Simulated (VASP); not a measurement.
# Neighbours in Sr, shell by shell

Sr in the cubic space group Fm3̄m, with a = 6.005 Å. This is the relaxed structure, by PBE in VASP.

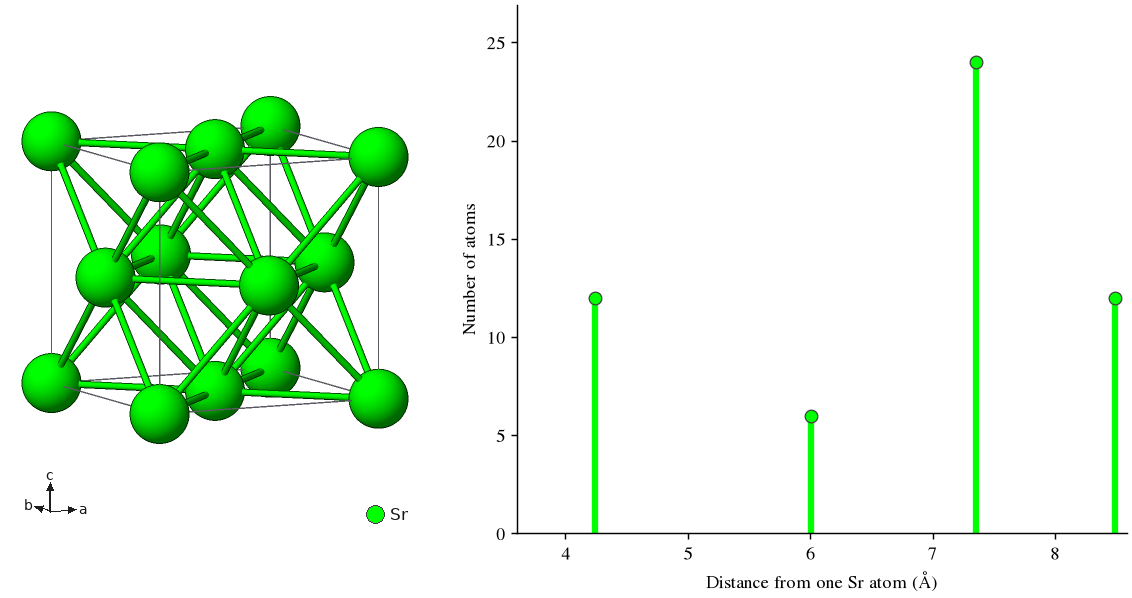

Counting outward from one Sr, the atoms come in shells: 12 Sr at 4.25 Å, 6 Sr at 6.00 Å, 24 Sr at 7.35 Å and 12 Sr at 8.49 Å. Twelve nearest neighbours, six at √2 and 24 at √3 times their distance mark a face-centred cubic lattice. These are the distances at which a pair distribution function of the crystal peaks.

| distance (Å) | element | atoms |
| --- | --- | --- |
| 4.246 | Sr | 12 |
| 6.005 | Sr | 6 |
| 7.354 | Sr | 24 |
| 8.492 | Sr | 12 |

Cost of the run (VASP, cell relaxation, PBE, Sr, 1 atom, k-mesh 8×8×8, cutoff 300 eV): 4 s of wall time on 8 MPI ranks of Intel Xeon Platinum 8488C (Sapphire Rapids), shared host.
